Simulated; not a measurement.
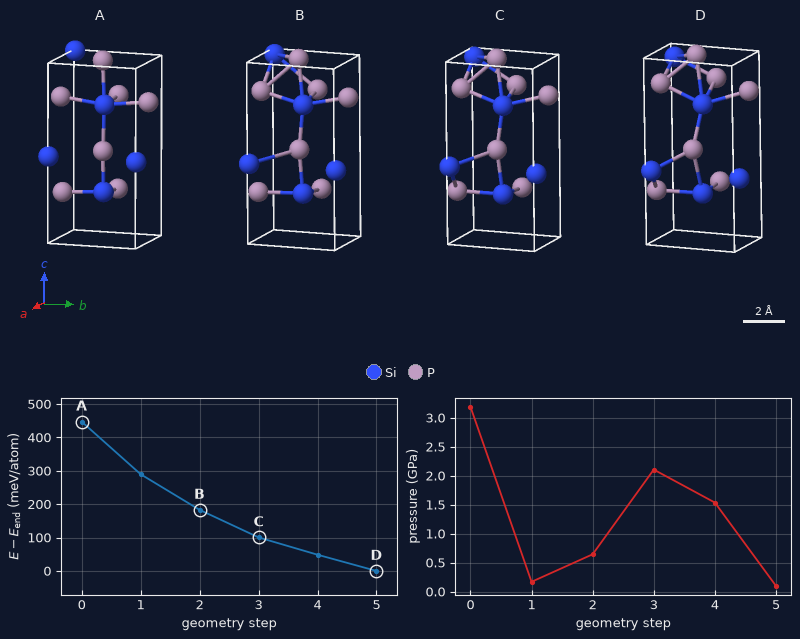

Frames of a relaxation of solid Si$_{2}$P$_{3}$ (a generated structure, set up in P1) (coarse preliminary run), marked on the history of the run. Style: ball-and-stick. Shown: the cell of the calculation, slightly off an axis.

Theory: DFT PBE, scalar-relativistic, plane waves, PAW. Set-up: plane-wave cutoff 420 eV; k-point mesh 6 × 6 × 4; occupations gaussian; smearing width 0.2 eV; no spin polarisation; cell and atoms relaxed; force threshold 0.025 eV/Å; at most 60 steps.

**What happens along the run?**

The run was cut off at its time limit before the relaxation converged, so the last structure is only a point on the way. The largest move relative to the cell is that of a Si atom, 0.88 Å along [−1 1 −2]. Largest moves by element: Si 0.88 Å, P 0.67 Å. The drawn cell changes as follows: a 4.481 → 4.590 Å (+2.4 %), b 4.523 → 4.541 Å (+0.4 %), c 9.004 → 9.285 Å (+3.1 %), α 90.9° → 93.4°, β 90.3° → 91.6°, γ 89.7° → 90.5°; the volume changes by +5.8 %. Near-neighbour distances that change, for instance: P–Si 3.085 → 2.355 Å, P–Si 3.161 → 2.446 Å, P–Si 2.999 → 2.308 Å, P–Si 3.062 → 2.416 Å. New bonds form: P–Si (3.00 → 2.31 Å), P–Si (3.05 → 2.51 Å), P–Si (3.06 → 2.42 Å), P–Si (3.09 → 2.36 Å). Among the angles between lasting bonds that change: P–Si–P 171.6° → 135.1°, Si–P–Si 171.6° → 135.1°, P–Si–P 92.1° → 128.1°. The space group stays P1 (No. 1). After 5 geometry steps the energy has fallen by 447 meV per atom. Largest force component: 5.1 eV/Å at the start, 0.56 eV/Å at the end. Pressure: 3.19 GPa at the start and 0.10 GPa at the end. From step 0 to 2: a Si atom moves most (0.39 Å), volume −0.2 %, energy −264 meV per atom. From step 2 to 3: a P atom moves most (0.20 Å), volume +0.6 %, energy −82.5 meV per atom. From step 3 to 5: a P atom moves most (0.38 Å), volume +5.4 %, energy −101 meV per atom.

Timing: the PBE cell relaxation behind this (10 atoms in its input) was stopped at its time limit after 7.1 min of wall time on one thread of Arm Neoverse V1, with a peak memory of 0.61 GiB. Command: `dft run input.yaml --threads 1 --pin off --max-ram 2048MiB --backend cpu --events-out ev --progress --plain --runs-dir out`. The host was shared with other jobs. The program was a development build.
